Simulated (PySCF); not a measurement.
**One shape, several levels: quartet CH3**

We compute a comparison of 6 runs (UHF/3-21G, UB3LYP/6-31G*, U-r2SCAN/cc-pVTZ, U-revPBE/cc-pVTZ, UB3LYP/cc-pVTZ, USCS-MP2/cc-pVTZ) of quartet CH3. Input form: a Python script.

The calculation is run with PySCF 2.14.0.

4 further runs of the same task are left out: 4 set aside as unsound or not needed. Runs told in other sessions of the task aren't counted.

**1. The structure to begin with**

CH3: 4 atoms, total charge 0, spin state quartet. SMILES of the parent species: `[CH3]`. The shape is that of a PBE0-D4/def2-TZVP optimisation. That shape belongs to the parent species and isn't relaxed for this state.

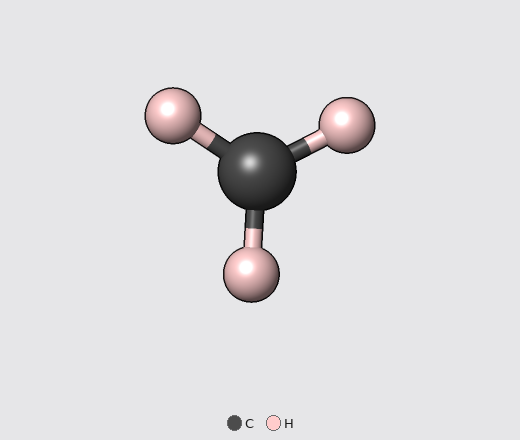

The structure, seen from a chosen angle (carbon dark grey, hydrogen pink).

**2. A single-point energy at UHF/3-21G (run 1)**

calc.py reads:

```python
from pyscf import gto, scf

molecule = gto.Mole()
molecule.atom = '''
C      0.000000     0.000000     0.000000
H      0.172343     1.704344     1.109647
H     -1.669006    -0.316718    -1.131379
H      1.496663    -1.387626     0.021543
'''
molecule.max_memory = 1860
molecule.spin = 3
molecule.verbose = 3
molecule.unit = 'bohr'
molecule.basis = '3-21g'
molecule.build()

calc0 = scf.UHF(molecule)
calc0.conv_tol = 1e-10
calc0.kernel()
if not calc0.converged:
    calc0 = calc0.newton().run(calc0.mo_coeff, calc0.mo_occ)

e_final = calc0.e_tot
print(f'total energy: {e_final:.8f} hartree')
```

Run with:

```sh
$ OMP_NUM_THREADS=1 python calc.py
```

Standard output:

```text
WARN: HOMO 0.21304273594198 >= LUMO -0.480207661246616

WARN: HOMO -0.0874157897506127 >= LUMO -0.21817881428618

WARN: HOMO -0.0677912328310992 >= LUMO -0.151411557295221

WARN: HOMO -0.0733386228932793 >= LUMO -0.140413866564817

WARN: HOMO -0.0797344240947524 >= LUMO -0.131723026790371

WARN: HOMO -0.0910330058956232 >= LUMO -0.117714077081499

WARN: HOMO -0.084688533461176 >= LUMO -0.112352499731309

WARN: HOMO -0.0999744710624213 >= LUMO -0.102520684661296

converged SCF energy = -38.903990937798  <S^2> = 3.7587241  2S+1 = 4.0043597
total energy: -38.90399094 hartree
```

Wall time 0.52 s (1 thread of Arm Neoverse V2, shared host); peak memory 0.1 GiB.

**3. A single-point energy at UB3LYP/6-31G(d) (spherical functions) (run 2)**

calc.py reads:

```python
from pyscf import gto, dft

system = gto.Mole()
system.atom = '''
C      0.000000     0.000000     0.000000
H      0.172343     1.704344     1.109647
H     -1.669006    -0.316718    -1.131379
H      1.496663    -1.387626     0.021543
'''
system.basis = '6-31g*'
system.max_memory = 1860
system.spin = 3
system.unit = 'bohr'
system.verbose = 4
system.build()

myscf = dft.UKS(system, xc='b3lyp')
myscf.conv_tol = 1e-10
myscf.grids.level = 5
myscf.kernel()
if not myscf.converged:
    myscf = myscf.newton().run(myscf.mo_coeff, myscf.mo_occ)

energy = myscf.e_tot
print('E = %.10f Eh' % energy)
```

Run with:

```sh
$ OMP_NUM_THREADS=1 python calc.py
```

Standard output:

```text
PySCF version 2.14.0

[... 54 lines left out ...]
[... the frontier-level lines of each cycle are left out ...]
[... 11 lines left out ...]
[... 11 lines left out ...]
[... 11 lines left out ...]
[... 11 lines left out ...]
[... 11 lines left out ...]
[... 11 lines left out ...]
[... 1 line left out ...]
cycle= 13 E= -39.3972061612285  delta_E= -6.99e-07  |g|= 7.38e-05  |ddm|= 0.0248


cycle= 14 E= -39.397206174461  delta_E= -1.32e-08  |g|= 4.57e-06  |ddm|= 0.00362


cycle= 15 E= -39.3972061745287  delta_E= -6.77e-11  |g|= 5.1e-07  |ddm|= 0.000269


Extra cycle  E= -39.3972061745296  delta_E= -9.24e-13  |g|= 3.43e-07  |ddm|= 1.31e-05
converged SCF energy = -39.3972061745296  <S^2> = 3.752224  2S+1 = 4.0011119
E = -39.3972061745 Eh
```

Run time: 3.6 s. Hardware: 1 thread of Arm Neoverse V2, shared host; peak memory 0.19 GiB.

Runs 3 to 5 aren't shown in full; the table further down has their settings and results.

**4. A single-point energy at USCS-MP2/cc-pVTZ (run 6)**

input.py reads:

```python
from pyscf import gto, mp

mol = gto.M(
    atom='''
C        0.000000       0.000000       0.000000
H        0.091200       0.901900       0.587200
H       -0.883200      -0.167600      -0.598700
H        0.792000      -0.734300       0.011400
''',
    spin=3,
    max_memory=1860,
    basis='cc-pvtz',
    verbose=3,
)

mf = mol.UHF()
mf.conv_tol = 1e-10
mf.kernel()
if not mf.converged:
    mf = mf.newton().run(mf.mo_coeff, mf.mo_occ)

pt = mp.MP2(mf, frozen=1).run()
e_tot = mf.e_tot + 1.2 * pt.e_corr_os + pt.e_corr_ss / 3
print('Final energy', e_tot)
```

Run with:

```sh
$ OMP_NUM_THREADS=1 python input.py
```

Standard output:

```text
WARN: HOMO 0.115321869990831 >= LUMO -0.48335501077236

WARN: HOMO -0.136965135034716 >= LUMO -0.309894283601057

WARN: HOMO -0.116024570591424 >= LUMO -0.206197471299244

WARN: HOMO -0.116095582765888 >= LUMO -0.191015255323702

WARN: HOMO -0.118478955959631 >= LUMO -0.186439810428285

WARN: HOMO -0.122386208177529 >= LUMO -0.179409226083948

WARN: HOMO -0.128113697431706 >= LUMO -0.16887196520679

WARN: HOMO -0.127501796373473 >= LUMO -0.165458957809664

WARN: HOMO -0.13383762894364 >= LUMO -0.155739081980409

WARN: HOMO -0.129758623440658 >= LUMO -0.162171593044631

WARN: HOMO -0.134309745778459 >= LUMO -0.155541581144274

WARN: HOMO -0.133758921724938 >= LUMO -0.156604988732044

WARN: HOMO -0.133366507472049 >= LUMO -0.157241643856096

WARN: HOMO -0.133873883696348 >= LUMO -0.156215249837224

WARN: HOMO -0.133797080615825 >= LUMO -0.156488531117986

WARN: HOMO -0.133834551619442 >= LUMO -0.156419010759862

WARN: HOMO -0.133839739609062 >= LUMO -0.15640362011186

WARN: HOMO -0.133840177390494 >= LUMO -0.156402978149979

WARN: HOMO -0.133840699263633 >= LUMO -0.156402238583293

WARN: HOMO -0.133840642527142 >= LUMO -0.156402096437912

converged SCF energy = -39.1848732622734  <S^2> = 3.7588916  2S+1 = 4.0044434
E(UMP2) = -39.3182327154996  E_corr = -0.133359453226274
E(SCS-UMP2) = -39.3164235378603  E_corr = -0.131550275586922
Final energy -39.31642353786029
```

Run time: 1.5 s. Hardware: 1 thread of Arm Neoverse V2, shared host; peak memory 0.15 GiB.

**5. Overview of the runs**

| run | level | integration grid | frozen core orbitals | energy (Eh) | dipole moment (D) of the reference | HOMO energy (eV) | ⟨S²⟩ | wall time |
| --- | --- | --- | --- | --- | --- | --- | --- | --- |
| 1 | UHF/3-21G | – | – | -38.903991 | 2.19 | -2.91 | 3.759 | 0.52 s |
| 2 | UB3LYP/6-31G* (spherical functions) | 5 | – | -39.397206 | 1.04 | -0.20 | 3.752 | 3.6 s |
| 3 | U-r2SCAN/cc-pVTZ | 5 | – | -39.425459 | 1.16 | -1.36 | 3.756 | 23 s |
| 4 | U-revPBE/cc-pVTZ | 5 | – | -39.443650 | 1.18 | -1.19 | 3.753 | 9.6 s |
| 5 | UB3LYP/cc-pVTZ | 5 | – | -39.452437 | 1.13 | -1.69 | 3.753 | 12 s |
| 6 | USCS-MP2/cc-pVTZ | – | 1 | -39.316424 | 3.26 | -3.64 | 3.759 | 1.5 s |

**6. What came out**

| quantity | value |
| --- | --- |
| run 6: total energy | -39.31642 Eh |
| run 6: dipole moment (Hartree–Fock density) | 3.26 D |
| run 6: HOMO energy (Hartree–Fock orbitals) (highest over α and β) | -3.64 eV |
| run 6: correlation energy (1 core orbital frozen) | -131.6 mEh |
| run 6: ⟨S²⟩ of the reference determinant | 3.759 |

Over runs 1, 2, 3, 4, 5 the dipole moment (its size) runs from 1.04 D (UB3LYP/6-31G*) to 2.19 D (UHF/3-21G). The two ends differ in method and basis. Totals of different functionals can't be ranked against each other. All runs together took 50 s, the longest 23 s.
